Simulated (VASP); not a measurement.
# VBiO4: structure and properties in VASP, part 3 of 4

Wanted: the relaxed cell of VBiO4 and its properties. The start is a computed cell from the Materials Project.

VASP 6.6.1, plane waves and PAW; the level of theory is named at each step.

So far, gap on the k-mesh (eV): step 2 (full relaxation (r2SCAN)) 2.53. The relaxed cell has a = 5.129, c = 11.619 Å (conventional setting).

## Step 4: Bands along the symmetry lines (r2SCAN)

Level of this step: r2SCAN, spin-polarised from a ferromagnetic start; plane waves and PAW (V_sv, Bi_d, O) (VASP).

The mesh alone shows little of the dispersion and can miss band extrema, so KPOINTS_OPT adds a path through the symmetry points after the self-consistent cycle.

Contents of INCAR:

```
SYSTEM = VBiO4
PREC = Accurate
ENCUT = 520
EDIFF = 1E-06
NELM = 100
ISMEAR = 0
SIGMA = 0.05
LREAL = .FALSE.
ALGO = Normal
METAGGA = R2SCAN
LASPH = .TRUE.
NBANDS = 89
ISPIN = 2
MAGMOM = 2 2 0 0 0 0 0 0 0 0 0 0
LMAXMIX = 4
LORBIT = 11
LWAVE = .FALSE.
LCHARG = .FALSE.
KPAR = 8
```

Contents of POSCAR:

```
VBiO4
1.0
   -5.1288868774      0.0000011281      0.0000000000
    0.0000011281      5.1288868774      0.0000000000
    2.5644428747     -2.5644440027     -5.8096790439
V Bi O
2 2 8
Direct
    0.5000000000      0.5000000000      0.0000000000
    0.2500000000      0.7500000000      0.5000000000
    0.0000000000      0.0000000000      0.0000000000
    0.7500000000      0.2500000000      0.5000000000
    0.4392454575      0.3300775793      0.1580624155
    0.0800775793      0.9688169581      0.6580624155
    0.5779848363      0.6892454575      0.6580624155
    0.7188169581      0.8279848363      0.1580624155
    0.0311830419      0.4220151637      0.3419375845
    0.1720151637      0.5607545425      0.8419375845
    0.3107545425      0.9199224207      0.3419375845
    0.6699224207      0.2811830419      0.8419375845
```

Contents of KPOINTS:

```
Automatic mesh
0
Gamma
4 4 4
0 0 0
```

Contents of KPOINTS_OPT:

```
Line mode
12
Line-mode
Reciprocal
  0.00000000   0.00000000   0.00000000 GAMMA
  0.50000000   0.50000000  -0.50000000 X

  0.50000000   0.50000000  -0.50000000 X
  0.59742086   0.40257914  -0.50000000 Y

  0.59742086   0.40257914  -0.50000000 Y
  0.59742086   0.00000000  -0.29871043 S

  0.59742086   0.00000000  -0.29871043 S
  0.00000000   0.00000000   0.00000000 GAMMA

  0.00000000   0.00000000   0.00000000 GAMMA
  0.00000000   0.00000000   0.50000000 Z

  0.00000000   0.00000000   0.50000000 Z
  0.40257914   0.00000000   0.29871043 S1

  0.40257914   0.00000000   0.29871043 S1
  0.50000000   0.00000000   0.00000000 N

  0.50000000   0.00000000   0.00000000 N
  0.50000000   0.50000000  -0.25000000 P

  0.50000000   0.50000000  -0.25000000 P
  0.40257914   0.40257914   0.09742086 Y1

  0.40257914   0.40257914   0.09742086 Y1
  0.00000000   0.00000000   0.50000000 Z

  0.50000000   0.50000000  -0.50000000 X
  0.50000000   0.50000000  -0.25000000 P
```

PAW data sets: V_sv, Bi_d and O (PBE family, release 64).

Started as:

```sh
> mpirun -np 8 vasp_std
```

What it wrote:

```text
[banner, memory and clock lines left out]
running    8 mpi-ranks, on    1 nodes
 distrk:  each k-point on    1 cores,    8 groups
 distr:  one band on    1 cores,    1 groups

 POSCAR found type information on POSCAR V BiO
 POSCAR found :  3 types and      12 ions
 [... a notice as in an earlier step ...]

 [... a notice as in an earlier step ...]

 LDA part: xc-table for (None), standard interpolation
 POSCAR, INCAR and KPOINTS ok, starting setup
 FFT: planning ... GRIDC
 FFT: planning ... GRID_SOFT
 FFT: planning ... GRID
 WAVECAR not read
 entering main loop
       N       E                     dE             d eps       ncg     rms          rms(c)
DAV:   1     0.134997015774E+04    0.13500E+04   -0.51227E+04  5000   0.140E+03
DAV:   2    -0.486583462252E+02   -0.13986E+04   -0.12673E+04  5176   0.447E+02
DAV:   3    -0.263508582376E+03   -0.21485E+03   -0.20467E+03  5302   0.181E+02
DAV:   4    -0.274062770762E+03   -0.10554E+02   -0.10469E+02  5744   0.424E+01
DAV:   5    -0.274358061427E+03   -0.29529E+00   -0.29518E+00  6624   0.736E+00    0.759E+01
DAV:   6    -0.225906571321E+03    0.48451E+02   -0.50859E+01  5657   0.765E+01    0.328E+01
DAV:   7    -0.224451797539E+03    0.14548E+01   -0.52910E+01  5219   0.614E+01    0.334E+01
DAV:   8    -0.219165697846E+03    0.52861E+01   -0.38298E+00  5296   0.135E+01    0.129E+01
DAV:   9    -0.218511554668E+03    0.65414E+00   -0.10823E+00  5951   0.645E+00    0.502E+00
DAV:  10    -0.218527404087E+03   -0.15849E-01   -0.20483E-01  5845   0.281E+00    0.186E+00
DAV:  11    -0.218527746106E+03   -0.34202E-03   -0.80264E-02  5292   0.156E+00    0.720E-01
DAV:  12    -0.218522210974E+03    0.55351E-02   -0.10568E-02  6231   0.774E-01    0.310E-01
DAV:  13    -0.218522776742E+03   -0.56577E-03   -0.14661E-03  5567   0.161E-01    0.111E-01
DAV:  14    -0.218522925922E+03   -0.14918E-03   -0.33100E-04  6239   0.140E-01    0.166E-01
DAV:  15    -0.218522822517E+03    0.10341E-03   -0.12545E-04  5413   0.952E-02    0.251E-02
DAV:  16    -0.218522821356E+03    0.11604E-05   -0.20894E-05  5848   0.217E-02    0.666E-03
DAV:  17    -0.218522821453E+03   -0.96707E-07   -0.22612E-06  4301   0.904E-03
   1 F= -.21852282E+03 E0= -.21852282E+03  d E =-.171744E-10  mag=    -0.0000
 Start KPOINTS_OPT (optional k-point list driver)
k-point batch [1-14\132]
       N       E                     dE             ncg
DAV:   1     0.493436812360E+04   -0.18944E+05     5008
DAV:   2    -0.136811154185E+05   -0.18615E+05     5232
DAV:   3    -0.164773022990E+05   -0.27962E+04     5383
DAV:   4    -0.166143982291E+05   -0.13710E+03     5712
DAV:   5    -0.166178919722E+05   -0.34937E+01     6776
DAV:   6    -0.166179623387E+05   -0.70367E-01     6255
DAV:   7    -0.166179645542E+05   -0.22154E-02     7007
DAV:   8    -0.166179645823E+05   -0.28132E-04     6336
DAV:   9    -0.166179645827E+05   -0.39809E-06     3871
[...]
k-point batch [127-132\132]
       N       E                     dE             ncg
DAV:   1     0.230905213194E+05   -0.15552E+05     2152
DAV:   2     0.150917255778E+05   -0.79988E+04     2240
DAV:   3     0.138760171775E+05   -0.12157E+04     2285
DAV:   4     0.138146948135E+05   -0.61322E+02     2488
DAV:   5     0.138131428212E+05   -0.15520E+01     2831
DAV:   6     0.138131128838E+05   -0.29937E-01     2640
DAV:   7     0.138131122308E+05   -0.65297E-03     2984
DAV:   8     0.138131122200E+05   -0.10805E-04     2592
DAV:   9     0.138131122198E+05   -0.14796E-06     1616
```

Wall time 9.2 min (8 MPI ranks of Intel Xeon 6975P-C (Granite Rapids), shared host); peak memory 5.7 GiB; 73 min of CPU time.

OUTCAR, selected parts (step 4):

```text
 Found     14 irreducible k-points:

   k-points           NKPTS =     14   k-points in BZ     NKDIM =     14   number of bands    NBANDS=     89

   NELECT =     104.0000    total number of electrons

 E-fermi :   4.6205

 spin component 1
 k-point     1 :       0.0000    0.0000    0.0000
  band No.  band energies     occupation
    ...
     48       2.8159      1.00000
     49       3.4991      1.00000
     50       3.7239      1.00000
     51       3.7239      1.00000
     52       3.9580      1.00000
     53       7.1683      0.00000
     54       7.6246      0.00000
     55       7.8666      0.00000
     56       8.1261      0.00000
     57       8.8737      0.00000
    ...

 k-point     2 :       0.2500    0.0000   -0.0000
  band No.  band energies     occupation
    ...
     48       3.1420      1.00000
     49       3.5771      1.00000
     50       3.6124      1.00000
     51       3.6822      1.00000
     52       4.0424      1.00000
     53       7.1991      0.00000
     54       7.5252      0.00000
     55       7.6684      0.00000
     56       7.8071      0.00000
     57       8.5614      0.00000
    ...

 k-point     3 :       0.5000    0.0000   -0.0000
  band No.  band energies     occupation
    ...
     48       3.2274      1.00000
     49       3.3101      1.00000
     50       3.4381      1.00000
     51       3.9191      1.00000
     52       4.3408      1.00000
     53       6.9323      0.00000
     54       7.3735      0.00000
     55       7.7766      0.00000
     56       7.7840      0.00000
     57       8.5091      0.00000
    ...

 k-point     4 :       0.2500    0.2500   -0.0000
  band No.  band energies     occupation
    ...
     48       3.2454      1.00000
     49       3.3998      1.00000
     50       3.6062      1.00000
     51       3.7684      1.00000
     52       4.1931      1.00000
     53       7.2320      0.00000
     54       7.4511      0.00000
     55       7.7069      0.00000
     56       7.9488      0.00000
     57       8.3612      0.00000
    ...

  Total        0.0479952      0.0479952     -0.0124928      0.0000087      0.0000000      0.0000000
  in kB        0.5031646      0.5031646     -0.1309703      0.0000914      0.0000000      0.0000000
  external PRESSURE =       0.2917863 kB  Pullay stress =       0.0000000 kB

 POSITION                                       TOTAL-FORCE (eV/Angst)
 -----------------------------------------------------------------------------------
     -2.56444      2.56444      0.00000        -0.000000     -0.000000     -0.000000
      0.00000      2.56444     -2.90484         0.000000     -0.000000     -0.000000
      0.00000      0.00000      0.00000         0.000000     -0.000000     -0.000000
     -2.56444      0.00000     -2.90484        -0.000000     -0.000000     -0.000000
     -1.84750      1.28759     -0.91829        -0.000639     -0.006809      0.001342
      1.27686      3.28139     -3.82313         0.006809     -0.000639      0.001342
     -1.27685      1.84750     -3.82313        -0.006809      0.000639      0.001342
     -3.28139      3.84130     -0.91829         0.000639      0.006809      0.001342
      0.71695      1.28759     -1.98655        -0.000639     -0.006809     -0.001342
      1.27686      0.71695     -4.89139         0.006809     -0.000639     -0.001342
     -0.71694      3.84130     -1.98655         0.000639      0.006809     -0.001342
     -1.27686     -0.71695     -4.89139        -0.006809      0.000639     -0.001342
 -----------------------------------------------------------------------------------
    total drift:                               -0.000000      0.000000      0.000000

  FREE ENERGIE OF THE ION-ELECTRON SYSTEM (eV)
  ---------------------------------------------------
  free  energy   TOTEN  =      -218.5228214531 eV

  energy  without entropy=     -218.5228214531  energy(sigma->0) =     -218.52282145

 total charge
# of ion       s       p       d       tot
------------------------------------------
    1        2.390   6.420   3.164  11.975
    2        2.390   6.420   3.164  11.975
    3        1.668   0.662  10.010  12.340
    4        1.668   0.662  10.010  12.340
    5        1.587   3.458   0.000   5.045
    6        1.587   3.458   0.000   5.045
    7        1.587   3.458   0.000   5.045
    8        1.587   3.458   0.000   5.045
    9        1.587   3.458   0.000   5.045
   10        1.587   3.458   0.000   5.045
   11        1.587   3.458   0.000   5.045
   12        1.587   3.458   0.000   5.045
--------------------------------------------------
tot         20.817  41.826  26.348  88.991

 magnetization (x)
# of ion       s       p       d       tot
------------------------------------------
    1       -0.000  -0.000   0.000  -0.000
    2       -0.000  -0.000   0.000  -0.000
    3        0.000   0.000   0.000   0.000
    4        0.000   0.000   0.000   0.000
    5        0.000   0.000   0.000   0.000
    6        0.000   0.000   0.000   0.000
    7        0.000   0.000   0.000   0.000
    8        0.000   0.000   0.000   0.000
    9        0.000   0.000   0.000   0.000
   10        0.000   0.000   0.000   0.000
   11        0.000   0.000   0.000   0.000
   12        0.000   0.000   0.000   0.000
--------------------------------------------------
tot          0.000   0.000   0.000   0.000

[... 8 parts as in an earlier step ...]

[... 8 further parts left out ...]
```

Spin-orbit coupling is off here; with elements this heavy it splits and shifts levels by tenths of an eV or more. The cell is typed on its shortest vectors, so the axes of tensors and the coordinates of k-points follow the printed cell and not the standard setting.

Numbers from this step:

```
bands                             : 89
Fermi energy                      : 4.620 eV
pressure                          : 0.02918 GPa
least gap on mesh and path        : 2.430 eV
least direct gap on mesh and path : 2.508 eV
valence top at k                  : 0.3182, 0.3182, -0.3182
conduction bottom at k            : 0.4888, 0, -0.2444
least direct gap at k             : 0.4345, 0, -0.2172
```

Both spin channels agree. The electronic bands at the labelled points (eV, zero at the valence-band top; v1 is the highest filled band, c1 the lowest empty one):

```tsv
point	v4	v3	v2	v1	c1	c2	c3	c4
Γ	-1.00	-0.78	-0.78	-0.54	2.67	3.12	3.37	3.63
X	-1.02	-1.02	-0.34	-0.34	3.04	3.04	3.29	3.29
Y	-1.12	-0.97	-0.38	-0.37	2.84	3.11	3.32	3.39
S	-1.00	-1.00	-0.63	-0.38	2.54	2.85	3.30	3.37
Γ	-1.00	-0.78	-0.78	-0.54	2.67	3.12	3.37	3.63
Z	-1.03	-1.03	-0.85	-0.85	3.20	3.20	3.28	3.28
S1	-1.00	-1.00	-0.63	-0.38	2.54	2.85	3.30	3.37
N	-1.19	-1.06	-0.58	-0.16	2.43	2.87	3.28	3.28
P	-1.01	-1.01	-0.34	-0.34	3.03	3.03	3.28	3.28
Y1	-1.12	-0.97	-0.38	-0.37	2.84	3.11	3.32	3.39
Z	-1.03	-1.03	-0.85	-0.85	3.20	3.20	3.28	3.28
jump to X	-1.02	-1.02	-0.34	-0.34	3.04	3.04	3.29	3.29
P	-1.01	-1.01	-0.34	-0.34	3.03	3.03	3.28	3.28
```

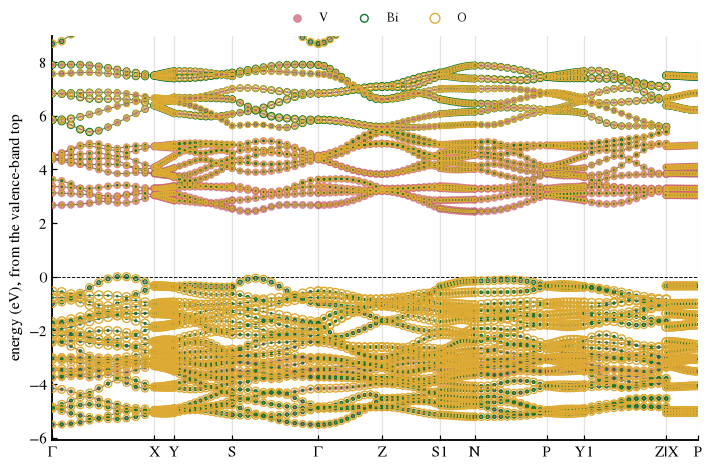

Electronic bands along the path; dots are coloured as in the legend, and their area grows with the weight.

The path lowers the gap by 0.10 eV against the mesh alone, so a band edge lies off the mesh.

## Step 5: Total and projected DOS (r2SCAN)

A density of states needs more k-points than a total energy; ISMEAR = -5 takes tetrahedra, and LORBIT projects the states on the PAW spheres. The mesh is finer than in the run before.

Edit INCAR of step 4 so:

```diff
@@ -5,3 +5,3 @@
 NELM = 100
-ISMEAR = 0
+ISMEAR = -5
 SIGMA = 0.05
@@ -19 +19,2 @@
 KPAR = 8
+NEDOS = 2001
```

POSCAR is that of step 4.

Contents of KPOINTS:

```
Automatic mesh
0
Gamma
6 6 6
0 0 0
```

Started as:

```sh
> mpirun -np 8 vasp_std
```

What it wrote:

```text
[... set-up lines as in an earlier step ...]
 entering main loop
       N       E                     dE             d eps       ncg     rms          rms(c)
DAV:   1     0.135539789964E+04    0.13554E+04   -0.51149E+04 12832   0.141E+03
DAV:   2    -0.457136056330E+02   -0.14011E+04   -0.12690E+04 13312   0.449E+02
DAV:   3    -0.263265003183E+03   -0.21755E+03   -0.20731E+03 13719   0.181E+02
DAV:   4    -0.274058266879E+03   -0.10793E+02   -0.10709E+02 14736   0.429E+01
DAV:   5    -0.274357110605E+03   -0.29884E+00   -0.29874E+00 16752   0.745E+00    0.759E+01
DAV:   6    -0.225924467162E+03    0.48433E+02   -0.51045E+01 14473   0.765E+01    0.328E+01
DAV:   7    -0.224425457636E+03    0.14990E+01   -0.53179E+01 13440   0.614E+01    0.334E+01
DAV:   8    -0.219154026674E+03    0.52714E+01   -0.38178E+00 13641   0.135E+01    0.128E+01
DAV:   9    -0.218510705112E+03    0.64332E+00   -0.10756E+00 15389   0.644E+00    0.502E+00
DAV:  10    -0.218528137380E+03   -0.17432E-01   -0.20195E-01 15162   0.278E+00    0.186E+00
DAV:  11    -0.218528364079E+03   -0.22670E-03   -0.79780E-02 13678   0.155E+00    0.731E-01
DAV:  12    -0.218522623766E+03    0.57403E-02   -0.10846E-02 15896   0.789E-01    0.325E-01
DAV:  13    -0.218523199406E+03   -0.57564E-03   -0.15054E-03 14347   0.165E-01    0.111E-01
DAV:  14    -0.218523357941E+03   -0.15854E-03   -0.34317E-04 16048   0.142E-01    0.171E-01
DAV:  15    -0.218523247941E+03    0.11000E-03   -0.13074E-04 13863   0.973E-02    0.273E-02
DAV:  16    -0.218523246352E+03    0.15886E-05   -0.22354E-05 15160   0.227E-02    0.668E-03
DAV:  17    -0.218523246505E+03   -0.15245E-06   -0.24125E-06 11216   0.926E-03
   1 F= -.21852325E+03 E0= -.21852325E+03  d E =0.000000E+00  mag=    -0.0000
```

Run time: 4.4 min. Hardware: 8 MPI ranks; peak memory 6.6 GiB; 35 min of CPU time.

From OUTCAR (step 5):

```text
   k-points           NKPTS =     36   k-points in BZ     NKDIM =     36   number of bands    NBANDS=     89

   NELECT =     104.0000    total number of electrons

 E-fermi :   4.5119

 spin component 1
 k-point     1 :       0.0000    0.0000    0.0000
  band No.  band energies     occupation
    ...
     48       2.8159      1.00000
     49       3.4990      1.00000
     50       3.7238      1.00000
     51       3.7238      1.00000
     52       3.9580      1.00000
     53       7.1684      0.00000
     54       7.6247      0.00000
     55       7.8668      0.00000
     56       8.1262      0.00000
     57       8.8739      0.00000
    ...

 k-point     2 :       0.1667    0.0000    0.0000
  band No.  band energies     occupation
    ...
     48       3.0993      1.00000
     49       3.6356      1.00000
     50       3.6981      1.00000
     51       3.7668      1.00000
     52       3.8160      1.00000
     53       7.1984      0.00000
     54       7.5770      0.00000
     55       7.7696      0.00000
     56       7.9090      0.00000
     57       8.6267      0.00000
    ...

  Total        0.0425615      0.0425615     -0.0149995      0.0000081      0.0000000      0.0000000
  in kB        0.4462001      0.4462001     -0.1572491      0.0000849      0.0000000      0.0000000
  external PRESSURE =       0.2450504 kB  Pullay stress =       0.0000000 kB

 POSITION                                       TOTAL-FORCE (eV/Angst)
 -----------------------------------------------------------------------------------
     -2.56444      2.56444      0.00000         0.000000     -0.000000     -0.000000
      0.00000      2.56444     -2.90484         0.000000     -0.000000     -0.000000
      0.00000      0.00000      0.00000         0.000000     -0.000000     -0.000000
     -2.56444      0.00000     -2.90484         0.000000     -0.000000     -0.000000
     -1.84750      1.28759     -0.91829        -0.000436     -0.007036      0.000836
      1.27686      3.28139     -3.82313         0.007036     -0.000436      0.000836
     -1.27685      1.84750     -3.82313        -0.007036      0.000436      0.000836
     -3.28139      3.84130     -0.91829         0.000436      0.007036      0.000836
      0.71695      1.28759     -1.98655        -0.000436     -0.007036     -0.000836
      1.27686      0.71695     -4.89139         0.007036     -0.000436     -0.000836
     -0.71694      3.84130     -1.98655         0.000436      0.007036     -0.000836
     -1.27686     -0.71695     -4.89139        -0.007036      0.000436     -0.000836
 -----------------------------------------------------------------------------------
    total drift:                               -0.000000      0.000000      0.000000

  FREE ENERGIE OF THE ION-ELECTRON SYSTEM (eV)
  ---------------------------------------------------
  free  energy   TOTEN  =      -218.5232465048 eV

  energy  without entropy=     -218.5232465048  energy(sigma->0) =     -218.52324650

 magnetization (x)
# of ion       s       p       d       tot
------------------------------------------
    1        0.000  -0.000   0.000   0.000
    2        0.000  -0.000   0.000   0.000
    3        0.000   0.000   0.000   0.000
    4        0.000   0.000   0.000   0.000
    5        0.000  -0.000   0.000   0.000
    6        0.000  -0.000   0.000   0.000
    7        0.000  -0.000   0.000   0.000
    8        0.000  -0.000   0.000   0.000
    9        0.000  -0.000   0.000   0.000
   10        0.000  -0.000   0.000   0.000
   11        0.000  -0.000   0.000   0.000
   12        0.000  -0.000   0.000   0.000
--------------------------------------------------
tot          0.000   0.000   0.000   0.000

[... 7 parts as in an earlier step ...]

[... 11 further parts left out ...]
```

Numbers from this step:

```yaml
irreducible_k_points: 36
free_energy_toten: -218.5232 eV
fermi_energy: 4.512 eV
pressure: 0.02451 GPa
valence_top_at_k: -0.3333, 0.3333, 0
conduction_bottom_at_k: 0.5, 0.1667, 0.1667
least_direct_gap_at_k: 0.5, 0.1667, 0.1667
gap_on_the_k_mesh: 2.422 eV
least_direct_gap_on_the_k_mesh: 2.514 eV
```

The density of states has structure finer than the step of the table below, so its rows give means over 1 eV, whole bins alone (the curve runs from -12.0 to 4.02 eV). Peaks (eV: height): total -3.5: 18.7, -3.3: 16.5, -1.0: 14.3, 3.3: 15.1; O p -3.5: 9.78, -3.3: 8.97, -1.6: 8.26, -1.0: 9.84; V d -3.5: 4.24, 2.7: 5.24, 3.3: 9.99, 3.9: 4.39; Bi p -5.2: 0.921, -4.8: 0.891, -4.5: 0.697, 3.9: 0.813; Bi s -9.6: 4.64, -9.3: 5.44, -0.2: 0.809.

States under -12.0 eV and over 4.0 eV are left out; both spin channels agree and are summed. The density of states by energy, zero at the valence-band top; means over each step; 7 of 8 lines; values in states/eV/cell:

```tsv
energy (eV)	total	O p	V d	Bi p	Bi s	V p	V s
-11	0	0	0	0	0	0	0
-10	1.73	0.188	0.0306	2.5e-4	1.08	0.00978	0.00312
-9	2.27	0.265	0.0752	3.4e-4	1.33	0.0185	0.0244
-8	0	0	0	0	0	0	0
-7	0	0	0	0	0	0	0
-6	0.00917	0.00413	0.00208	7.5e-4	5.7e-6	1.3e-4	3.4e-5
-5	7.27	3.31	1.18	0.565	0.0130	0.0749	0.0851
-4	8.57	4.28	1.64	0.300	0.0403	0.102	0.0977
-3	12.9	7.20	1.93	0.173	0.0828	0.273	0.287
-2	7.90	4.84	0.470	0.112	0.169	0.151	0.0543
-1	9.70	6.50	0.351	0.0742	0.284	0.108	0.0406
0	1.61	0.986	0.0537	0.00826	0.218	0.0252	0.00193
1	0	0	0	0	0	0	0
2	0.150	0.0117	0.103	0.0132	3.6e-4	1.2e-4	4.1e-4
3	7.66	1.10	5.09	0.417	0.0317	0.0197	0.0111
```

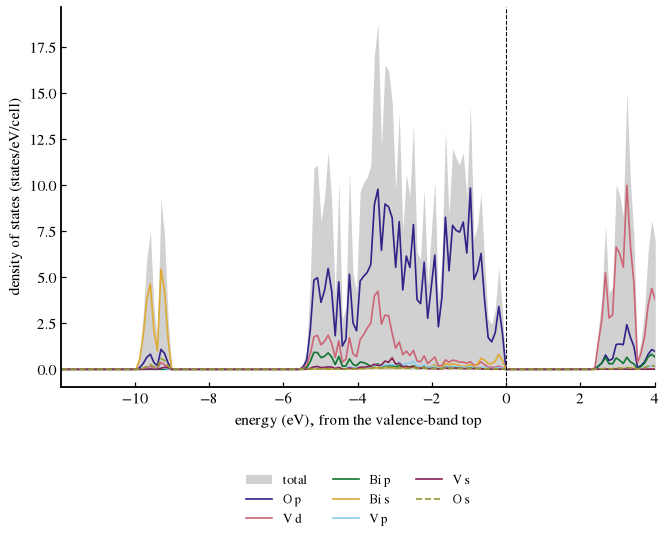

Density of states, plotted against energy.

The gap on this mesh is 2.42 eV. In the top eV of the valence band the largest shares in the PAW spheres are O p 66 % and Bi s 7 %; in the lowest eV of the conduction band, V d 67 %, O p 14 % and Bi p 6 %. The rest lies in smaller channels or between the spheres.

(Continued in part 4 of 4.)

[Lines on the potential files, build, host, timing and source positions are cut from VASP's logs without a mark.]

[Logs are printed without paths, hosts, clocks, repeated set-up lines and the standing remarks that a program may print on its own settings, such as how far it seeks lower states.]

[Hosts, paths, dates, database ids (printed as entryN), source tags and the programs' standing remarks are cut or masked in the printed files.]

[A measured line is paired with the nearest computed mode of its activity, which favours agreement.]

[In band tables of VASP the shares of atoms and orbitals are scaled to a sum of 1 inside the atoms' spheres.]
